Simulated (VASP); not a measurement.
Ge: single-point calculation

Ge (Fd-3m, 2 atoms in the cell), computed with DFT, plane waves, PAW, settings varied from a PBE run (VASP 6.6.1).

The structure was built on a prototype by a generator. The geometry comes from this level: r2SCAN (a point of a series of strains).

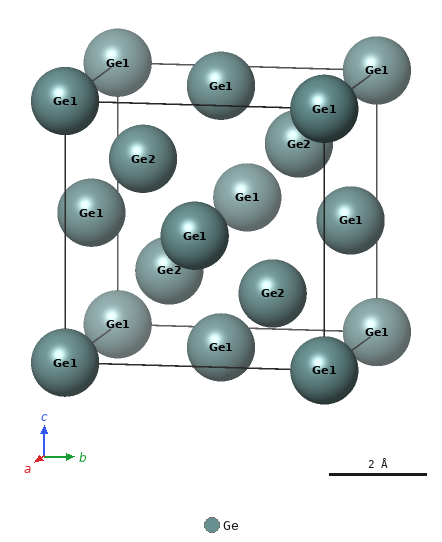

The input geometry (spheres-only view of the cell 4 times as large as that of the calculation, set on its symmetry axes, seen slightly off an axis; atoms are numbered from 1 in the order of the input).

Results in brief

```csv
quantity,value
outcome,converged
space group (tolerance 0.01 Å),Fd-3m (227)
electrons treated,28
free energy,−8.8395 eV
Fermi energy,6.058 eV
pressure,11.15 GPa
largest force (length of the vector),under 0.001 eV/Å
hardware,"1 CPU thread, shared host"
wall time,67 s
peak memory,0.2 GiB
```

Settings chosen away from the usual ones: ISPIN = 2; MAGMOM = 1 1; NELM = 77. The cell is under a pressure of 11.1 GPa at this level, so it is not at its equilibrium volume.

INCAR
```
ENCUT = 520.000000
SIGMA = 0.020000
EDIFF = 1.00e-07
GGA = PE
PREC = Accurate
IBRION = -1
ISIF = 2
ISMEAR = -1
NBANDS = 21
NSW = 0
LASPH = .TRUE.
LCHARG = .FALSE.
LWAVE = .FALSE.
LREAL = .FALSE.
ISPIN = 2
MAGMOM = 1 1
NELM = 77
```

KPOINTS
```
KPOINTS created by Atomic Simulation Environment
0
Gamma
8 8 8
0 0 0
```

POSCAR
```
Ge
 1.0000000000000000
     0.0000000000000000    2.7517673067000001    2.7517673067000001
     2.7517673067000001    0.0000000000000000    2.7517673067000001
     2.7517673067000001    2.7517673067000001    0.0000000000000000
 Ge
   2
Cartesian
  0.0000000000000000  0.0000000000000000  0.0000000000000000
  1.3758836533500001  1.3758836533500001  1.3758836533500001
```

Launched with:
```bash
mpirun -np 1 vasp_std
```

OSZICAR
```
N       E                     dE             d eps       ncg     rms          rms(c)
DAV:   1     0.188830399579E+03    0.18883E+03   -0.14420E+04  2751   0.378E+03
DAV:   2     0.183252283608E+02   -0.17051E+03   -0.16489E+03  2446   0.619E+02
DAV:   3    -0.773836798175E+01   -0.26064E+02   -0.25878E+02  2806   0.142E+02
DAV:   4    -0.856660602789E+01   -0.82824E+00   -0.82780E+00  2706   0.297E+01
DAV:   5    -0.857985577456E+01   -0.13250E-01   -0.13249E-01  2784   0.407E+00    0.968E+00
DAV:   6    -0.882033859155E+01   -0.24048E+00   -0.11028E-01  3270   0.581E+00    0.430E+00
DAV:   7    -0.885374218623E+01   -0.33404E-01   -0.58788E-02  2686   0.317E+00    0.157E+00
DAV:   8    -0.883752113863E+01    0.16221E-01   -0.30248E-02  2752   0.148E+00    0.452E-01
DAV:   9    -0.883899257195E+01   -0.14714E-02   -0.31128E-03  2652   0.480E-01    0.104E-01
DAV:  10    -0.883930744790E+01   -0.31488E-03   -0.19394E-04  2701   0.117E-01    0.581E-02
DAV:  11    -0.883953914584E+01   -0.23170E-03   -0.27191E-04  2566   0.107E-01    0.150E-02
DAV:  12    -0.883953606010E+01    0.30857E-05   -0.10746E-05  2796   0.403E-02    0.625E-03
DAV:  13    -0.883953620860E+01   -0.14850E-06   -0.84025E-07  2450   0.102E-02    0.333E-03
DAV:  14    -0.883953670979E+01   -0.50119E-06   -0.91378E-07  2172   0.609E-03    0.974E-04
DAV:  15    -0.883953670777E+01    0.20127E-08   -0.83130E-08  2169   0.285E-03
   1 F= -.88395367E+01 E0= -.88395366E+01  d E =-.118162E-06  mag=    -0.0000
```

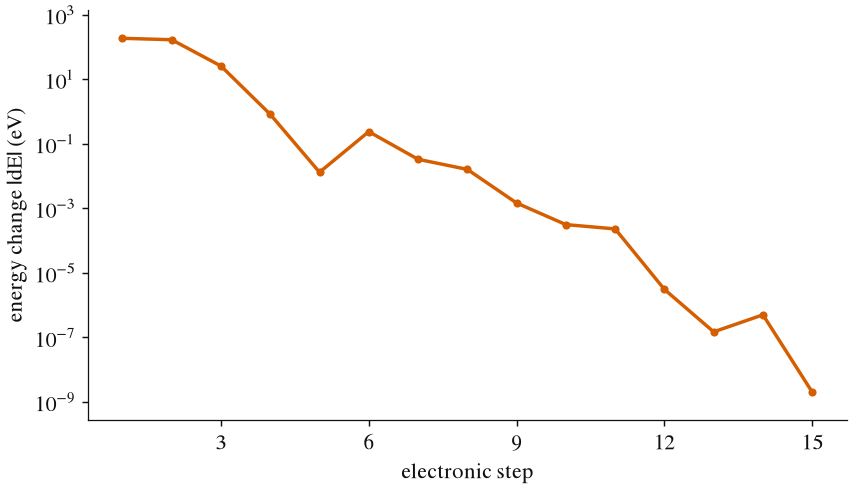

Convergence of the self-consistent field: energy change |dE| against the electronic step. It takes 15 electronic steps. The density is held fixed in the first few steps, and dE rises again when its update begins.

Parts of OUTCAR
```
k-points           NKPTS =     29   k-points in BZ     NKDIM =     29   number of bands    NBANDS=     21

   NELECT =      28.0000    total number of electrons

   dimension x,y,z NGX =    30 NGY =   30 NGZ =   30
   dimension x,y,z NGXF=    60 NGYF=   60 NGZF=   60

  energy-cutoff  :      520.00
  volume of cell :       41.67
      direct lattice vectors                 reciprocal lattice vectors
     0.000000000  2.751767307  2.751767307    -0.181701410  0.181701410  0.181701410
     2.751767307  0.000000000  2.751767307     0.181701410 -0.181701410  0.181701410
     2.751767307  2.751767307  0.000000000     0.181701410  0.181701410 -0.181701410

 k-points in reciprocal lattice and weights: KPOINTS created by Atomic Simulation Env
   0.00000000  0.00000000  0.00000000       0.002
   0.12500000  0.00000000  0.00000000       0.016
   0.25000000  0.00000000  0.00000000       0.016
   0.37500000  0.00000000  0.00000000       0.016
   0.50000000  0.00000000  0.00000000       0.008
   0.12500000  0.12500000  0.00000000       0.012
   0.25000000  0.12500000  0.00000000       0.047
   0.37500000  0.12500000  0.00000000       0.047
   0.50000000  0.12500000  0.00000000       0.047
  -0.37500000  0.12500000  0.00000000       0.047
  -0.25000000  0.12500000  0.00000000       0.047
  -0.12500000  0.12500000  0.00000000       0.023
   0.25000000  0.25000000  0.00000000       0.012
   0.37500000  0.25000000  0.00000000       0.047
   0.50000000  0.25000000  0.00000000       0.047
  -0.37500000  0.25000000  0.00000000       0.047
  -0.25000000  0.25000000  0.00000000       0.023
   0.37500000  0.37500000  0.00000000       0.012
   0.50000000  0.37500000  0.00000000       0.047
  -0.37500000  0.37500000  0.00000000       0.023
   0.50000000  0.50000000  0.00000000       0.006
   0.37500000  0.25000000  0.12500000       0.047
   0.50000000  0.25000000  0.12500000       0.094
  -0.37500000  0.25000000  0.12500000       0.047
   0.50000000  0.37500000  0.12500000       0.047
  -0.37500000  0.37500000  0.12500000       0.094
  -0.25000000  0.37500000  0.12500000       0.047
  -0.37500000  0.50000000  0.12500000       0.023
  -0.25000000  0.50000000  0.25000000       0.012

 E-fermi :   6.0578

 k-point     1 :       0.0000    0.0000    0.0000
  band No.  band energies     occupation
      1     -19.1121      1.00000
      2     -19.1121      1.00000
      3     -19.1121      1.00000
      4     -19.0691      1.00000
      5     -19.0691      1.00000
      6     -18.8093      1.00000
      7     -18.8093      1.00000
      8     -18.8093      1.00000
      9     -18.7867      1.00000
     10     -18.7867      1.00000
     11      -7.5952      1.00000
     12       5.8417      0.99998
     13       5.8417      0.99998
     14       5.8417      0.99998
     15       6.6592      0.00000
     16       8.4236      0.00000
     17       8.4236      0.00000
     18       8.4236      0.00000
     19      12.4634      0.00000
     20      15.5474      0.00000
     21      15.5474      0.00000

 k-point     2 :       0.1250    0.0000    0.0000
  band No.  band energies     occupation
      1     -19.1224      1.00000
      2     -19.1224      1.00000
      3     -19.1091      1.00000
      4     -19.0546      1.00000
      5     -19.0546      1.00000
      6     -18.8220      1.00000
      7     -18.8220      1.00000
      8     -18.8129      1.00000
      9     -18.7762      1.00000
     10     -18.7762      1.00000
     11      -7.3893      1.00000
     12       3.5636      1.00000
     13       5.4661      1.00000
     14       5.4661      1.00000
     15       7.2764      0.00000
     16       8.9191      0.00000
     17       8.9191      0.00000
     18       9.6309      0.00000
     19      13.4536      0.00000
     20      14.5486      0.00000
     21      14.5486      0.00000

 k-point     3 :       0.2500    0.0000    0.0000
  band No.  band energies     occupation
      1     -19.1347      1.00000
      2     -19.1347      1.00000
      3     -19.1018      1.00000
      4     -19.0331      1.00000
      5     -19.0331      1.00000
      6     -18.8378      1.00000
      7     -18.8378      1.00000
      8     -18.8218      1.00000
      9     -18.7645      1.00000
     10     -18.7645      1.00000
     11      -6.7896      1.00000
     12       0.9896      1.00000
     13       4.8665      1.00000
     14       4.8665      1.00000
     15       6.8073      0.00000
     16       9.5792      0.00000
     17       9.5792      0.00000
     18      11.9804      0.00000
     19      14.0084      0.00000
     20      14.3017      0.00000
     21      14.3017      0.00000

 k-point     4 :       0.3750    0.0000    0.0000
  band No.  band energies     occupation
      1     -19.1405      1.00000
      2     -19.1405      1.00000
      3     -19.0944      1.00000
      4     -19.0205      1.00000
      5     -19.0205      1.00000
      6     -18.8456      1.00000
      7     -18.8456      1.00000
      8     -18.8310      1.00000
      9     -18.7585      1.00000
     10     -18.7585      1.00000
     11      -5.9002      1.00000
     12      -1.1437      1.00000
     13       4.4470      1.00000
     14       4.4470      1.00000
     15       6.4256      0.00000
     16       9.6819      0.00000
     17       9.6819      0.00000
     18      13.1897      0.00000
     19      14.7374      0.00000
     20      15.6147      0.00000
     21      15.6147      0.00000

 k-point     5 :       0.5000    0.0000    0.0000
  band No.  band energies     occupation
      1     -19.1418      1.00000
      2     -19.1418      1.00000
      3     -19.0913      1.00000
      4     -19.0173      1.00000
      5     -19.0173      1.00000
      6     -18.8471      1.00000
      7     -18.8471      1.00000
      8     -18.8348      1.00000
      9     -18.7569      1.00000
     10     -18.7569      1.00000
     11      -5.2914      1.00000
     12      -2.1746      1.00000
     13       4.3016      1.00000
     14       4.3016      1.00000
     15       6.2926      0.00001
     16       9.6221      0.00000
     17       9.6221      0.00000
     18      12.9961      0.00000
     19      16.9677      0.00000
     20      17.5076      0.00000
     21      17.5077      0.00000

 [... the levels of 23 k-points are left out ...]

 k-point    29 :      -0.2500    0.5000    0.2500
  band No.  band energies     occupation
      1     -19.1709      1.00000
      2     -19.1709      1.00000
      3     -18.9976      1.00000
      4     -18.9976      1.00000
      5     -18.9352      1.00000
      6     -18.9352      1.00000
      7     -18.8945      1.00000
      8     -18.8945      1.00000
      9     -18.7239      1.00000
     10     -18.7239      1.00000
     11      -3.2541      1.00000
     12      -3.2541      1.00000
     13       1.5235      1.00000
     14       1.5235      1.00000
     15      10.5024      0.00000
     16      10.5024      0.00000
     17      10.6118      0.00000
     18      10.6118      0.00000
     19      17.5543      0.00000
     20      17.5543      0.00000
     21      19.4436      0.00000

  Total        2.8989331      2.8989331      2.8989331      0.0000000      0.0000000     -0.0000000
  in kB      111.4509220    111.4509220    111.4509220      0.0000000      0.0000000     -0.0000000
  external PRESSURE =     111.4509220 kB  Pullay stress =       0.0000000 kB

 POSITION                                       TOTAL-FORCE (eV/Angst)
 -----------------------------------------------------------------------------------
      0.00000      0.00000      0.00000        -0.000000     -0.000000     -0.000000
      1.37588      1.37588      1.37588         0.000000      0.000000      0.000000
 -----------------------------------------------------------------------------------
    total drift:                                0.000000     -0.000000      0.000000

  FREE ENERGIE OF THE ION-ELECTRON SYSTEM (eV)
  ---------------------------------------------------
  free  energy   TOTEN  =        -8.8395367078 eV

  energy  without entropy=       -8.8395365896  energy(sigma->0) =       -8.83953665
```

Hardware used: one MPI rank of Intel Xeon Platinum 8488C. The machine was shared with other jobs.
